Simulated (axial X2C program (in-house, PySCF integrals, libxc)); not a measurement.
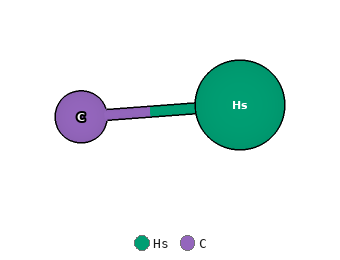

**Figure 1.** The molecule at the reference distance of 1.749 Å.

Relativistic diatomic calculation, with input and output: HsC

System: HsC, single determinant with Ω = 1.
Method: HF, two-component X2C with atomic mean-field Coulomb and Gaunt terms, Hs dyall-cv3z, C dyall-v3z (cores contracted) (axial X2C program (in-house, PySCF integrals, libxc)).

## What the run reported

```
   quantity                                                                  value
    outcome                            not converged in a step after the SCF shown
   hardware  1 thread of AMD EPYC (Zen 3), 24 GiB of memory available, shared host
  wall time                                                                  9.3 s
peak memory                                                                0.8 GiB
```

## What went wrong

The SCF whose log is shown converged, but a later step did not. The run therefore gave no full result. Hartree–Fock lacks correlation, so it usually binds too weakly.

## Input file
```
{"zs": [108, 6], "q": 0, "bas": ["dyall-cv3z", "dyall-v3z"], "levels": ["PBE0", "HF", "BHandHLYP"], "cc": true, "r0": 1.92, "thr": -2.0, "nmax": 90, "npts": 10, "nst": 2, "ntry": 6}
```

The line is the task of a batch: nuclear charges, charge, bases, the levels to run, a first guess of the distance and further settings. This report covers HF with spin-orbit coupling. The log is that of the reference distance 1.749 Å.

Launched within a batch (the task file carries these settings):
```bash
python <driver script> task.json out
```

## Output
```
two-component X2C + atomic mean field  HF
basis functions 263  fitting functions 1197  grid points 5075
iter        total energy     max residual
   1     -42800.580455153     3.24e+00
   2     -42800.634857312     2.23e-02
   3     -42800.639859506     1.78e-01
   4     -42800.646697270     2.82e-01
   5     -42800.650593663     1.28e-01
   6     -42800.654759893     4.44e-02
   7     -42800.657157789     9.37e-02
   8     -42800.657933544     5.02e-02
   9     -42800.658646579     1.43e-02
  10     -42800.658933883     3.08e-02
  11     -42800.659049141     1.33e-02
  12     -42800.659111759     2.90e-03
  13     -42800.659138162     7.46e-03
  14     -42800.659153209     4.12e-03
  15     -42800.659164314     4.68e-04
  16     -42800.659172794     3.07e-03
  17     -42800.659177442     2.49e-03
  18     -42800.659179211     6.11e-04
  19     -42800.659179749     3.79e-04
  20     -42800.659179961     5.31e-04
  21     -42800.659180055     2.21e-04
  22     -42800.659180084     1.99e-05
  23     -42800.659180092     6.91e-05
  24     -42800.659180096     3.63e-05
  25     -42800.659180097     3.44e-06
  26     -42800.659180098     1.73e-05
  27     -42800.659180098     1.26e-05
  28     -42800.659180098     2.15e-06
converged
one-electron -57998.10466137  Coulomb 15716.02445385  exact exchange -660.05772838  xc functional 0.00000000  nuclear repulsion 196.05879513  atomic mean-field constant -54.58003933
```

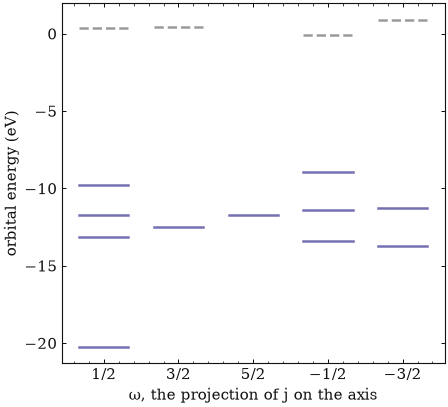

**Figure 2.** Orbital energies near the frontier at 1.75 Å, filled (solid) and empty (dashed). The highest filled spinor (−1/2; 50 % Hs s, 28 % Hs p) lies at −8.93 eV, the lowest empty one (−1/2; 57 % Hs p, 18 % C p) at −0.11 eV.
